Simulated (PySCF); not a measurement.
## Run report: CH₃NSn, NMR shielding calculation

The run: NMR shielding calculation of CH₃NSn, SMILES N#[C][SnH3]. Method and program: PBE0/x2c-SV(P)all GIAO NMR shielding, X2C with spin-orbit coupling, screened-nuclear two-electron part, Gaussian nuclei, gas phase (PySCF 2.14.0).

The geometry comes from this level: GFN2-xTB. It belongs to a series of runs on one base structure; here: fitting ratio 2; basis x2c-SV(P)all. Figures and captions count atoms from 1; the log counts them from 0 in places.

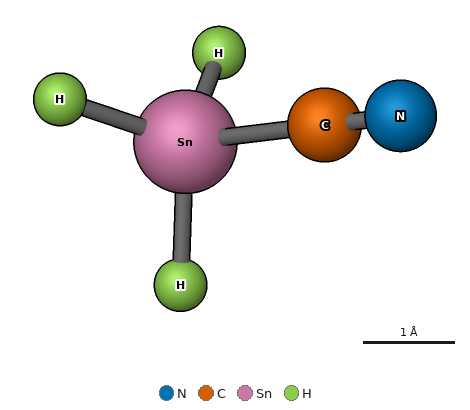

Fig. 1: The input geometry (ball-and-stick view, seen at a tilt). Sticks mark near contacts.

**Input file**
```
{"job": {"kind": "hnmr", "xc": "PBE0", "basis": "x2c-SV(P)all", "rel": "so", "aux_beta": 2.0}, "charge": 0, "multiplicity": 1}
N      2.584333    -0.021015     0.054844
C      1.442351    -0.011775     0.029145
Sn    -0.642797     0.005760    -0.017970
H     -1.119826    -1.346368    -0.842368
H     -1.098035     1.391600    -0.796660
H     -1.162904    -0.016212     1.551435
```

The first line tells a small driver script what to run in PySCF; the rest is the geometry in Å.

Launched with:
```bash
OMP_NUM_THREADS=1 python <driver script> task.json out
```

**Output**
```
spin-free SCF
coarse grid: 25744 points
cycle   1  E = -6269.9402703101  dE =  1.245e-01  |g| = 3.141e-01  |ddm| = 2.689e+00
cycle   2  E = -6269.8576181361  dE =  8.265e-02  |g| = 6.805e-01  |ddm| = 7.505e-01
cycle   3  E = -6269.9672260482  dE = -1.096e-01  |g| = 6.332e-02  |ddm| = 4.739e-01
cycle   4  E = -6269.9682963600  dE = -1.070e-03  |g| = 1.869e-02  |ddm| = 9.052e-02
cycle   5  E = -6269.9683871987  dE = -9.084e-05  |g| = 6.482e-04  |ddm| = 2.068e-02
cycle   6  E = -6269.9683873420  dE = -1.434e-07  |g| = 2.306e-04  |ddm| = 1.625e-03
final grid: 52360 points
cycle   7  E = -6269.9686774367  dE = -3.211e-09  |g| = 2.522e-04  |ddm| = 7.894e-04
cycle   8  E = -6269.9686773978  dE =  3.889e-08  |g| = 4.917e-04  |ddm| = 6.852e-04
cycle   9  E = -6269.9686774524  dE = -5.464e-08  |g| = 8.228e-05  |ddm| = 3.650e-04
cycle  10  E = -6269.9686774541  dE = -1.622e-09  |g| = 3.578e-06  |ddm| = 9.125e-05
converged SCF energy = -6269.9686774541
two-component SCF
cycle   1  E = -6269.3307588207  dE = -6.269e+03  |FDS-SDF| = 9.964e-01
cycle   2  E = -6269.3410119216  dE = -1.025e-02  |FDS-SDF| = 1.095e-02
cycle   3  E = -6269.3410536103  dE = -4.169e-05  |FDS-SDF| = 2.645e-03
cycle   4  E = -6269.3410557919  dE = -2.182e-06  |FDS-SDF| = 1.557e-03
cycle   5  E = -6269.3410563136  dE = -5.217e-07  |FDS-SDF| = 8.525e-04
cycle   6  E = -6269.3410564717  dE = -1.581e-07  |FDS-SDF| = 1.584e-04
cycle   7  E = -6269.3410564804  dE = -8.685e-09  |FDS-SDF| = 3.657e-05
converged, E = -6269.3410564804

Field gradients (au) and densities at the nuclei (bohr^-3)
atom        Vxx        Vyy        Vzz        centre      nuclear mean
  0 N      0.4878     0.4878    -0.9755        188.237        188.237
  1 C      0.1537     0.1537    -0.3075        114.847        114.847
  2 Sn    -1.8585    -1.8618     3.7203     152806.365     152560.858
  3 H     -0.0740    -0.0759     0.1499          0.328          0.328
  4 H     -0.0741    -0.0761     0.1501          0.328          0.328
  5 H     -0.0741    -0.0761     0.1502          0.328          0.328
without picture change
  2 Sn                           4.0008                    274251.158

Core orbital energies (eV)
atom   shell        mean    spread
  2 Sn 1s       -29054.512   0.000
  2 Sn 2s        -4410.267   0.000
  2 Sn 3s         -862.262   0.000
  2 Sn 4s         -141.710   0.000
  2 Sn 5s          -16.685   0.000
  2 Sn 2p1/2     -4106.887   0.000
  2 Sn 2p3/2     -3885.920   0.014
  2 Sn 3p1/2      -739.732   0.000
  2 Sn 3p3/2      -699.922   0.042
  2 Sn 4p1/2      -100.546   0.000
  2 Sn 4p3/2       -93.716   0.055
  2 Sn 3d3/2      -489.664   0.036
  2 Sn 3d5/2      -481.163   0.046
  2 Sn 4d3/2       -30.223   0.067
  2 Sn 4d5/2       -29.246   0.145

Shielding tensors (ppm)
atom      isotropic    diamagn.    paramagn.     s11        s22        s33       span
  0 N       -70.35      326.27     -396.62    -263.67    -263.66     316.28     579.95
  1 C        90.09      268.55     -178.46     -10.19     -10.18     290.64     300.83
  2 Sn     3137.21     4743.63    -1606.42    2907.39    3252.02    3252.23     344.85
  3 H        27.82       28.30       -0.48      18.53      21.54      43.38      24.86
  4 H        27.82       28.31       -0.49      18.53      21.53      43.40      24.87
  5 H        27.82       28.31       -0.49      18.53      21.53      43.40      24.87
```

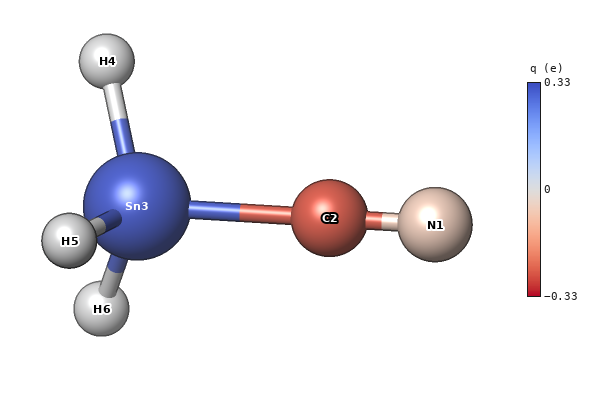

Fig. 2: Mulliken charges, as the colour of each atom (ball-and-stick view, seen at a tilt; atoms are numbered from 1 in the order of the input). By element: N −0.06, C −0.26, Sn +0.31 and H 0.00 e.

**Results in brief**

| quantity | value |
| --- | --- |
| outcome | converged |
| total energy | −6269.341056 hartree |
| HOMO | −9.52 eV |
| LUMO | −0.09 eV |
| dipole moment | 3.93 D |
| isotropic shielding, N | −70.3 ppm |
| isotropic shielding, C | 90.1 ppm |
| isotropic shielding, Sn | 3137.2 ppm |
| isotropic shielding, H | 27.8 ppm |
| hardware | 1 CPU thread, shared host |
| wall time | 16 s |
| peak memory | 0.62 GiB |

**Notes**

Settings chosen away from the usual ones: fitting ratio 2; basis x2c-SV(P)all.

Hardware: one thread of Arm Neoverse V2. The machine was shared with other jobs.
